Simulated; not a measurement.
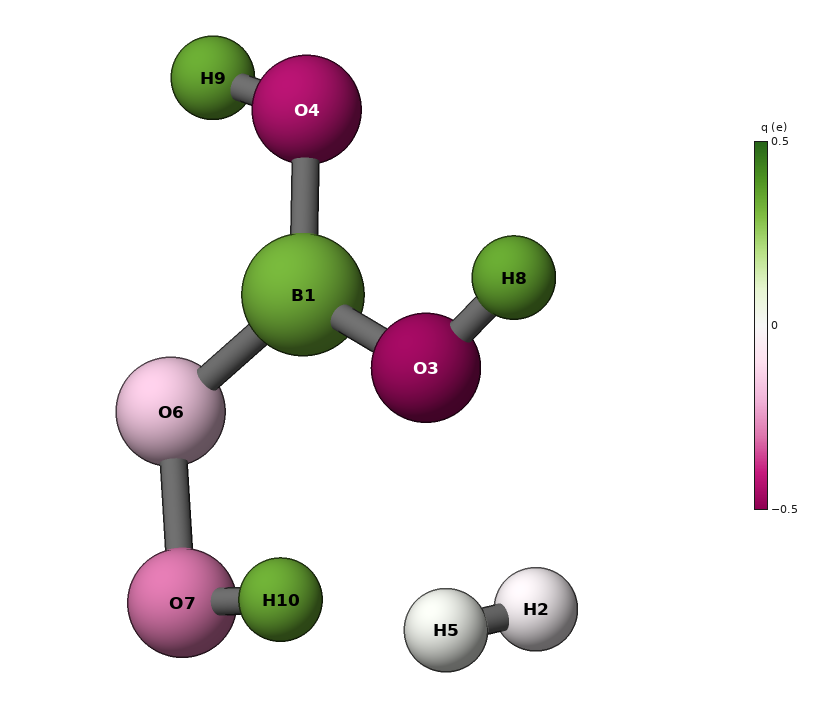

Atoms are coloured by their Mulliken charges. The geometry was computed by an optimisation with PBE0-D4/def2-TZVP. No frequency run is at hand to confirm it as a minimum. Method: RKS PBE0-D4/def2-TZVP.

Give the Mulliken charges atom by atom.

| atom | value (e) |
| --- | --- |
| B1 | 0.32 |
| H2 | −0.02 |
| O3 | −0.46 |
| O4 | −0.43 |
| H5 | 0.02 |
| O6 | −0.15 |
| O7 | −0.29 |
| H8 | 0.34 |
| H9 | 0.34 |
| H10 | 0.34 |

Mulliken values depend strongly on the basis set and can even reverse the polarity of a bond.

Timing: the PBE0-D4/def2-TZVP run behind this (10 atoms in its input) took 53 s of wall time on 4 threads (processor not recorded). The program was a development build.
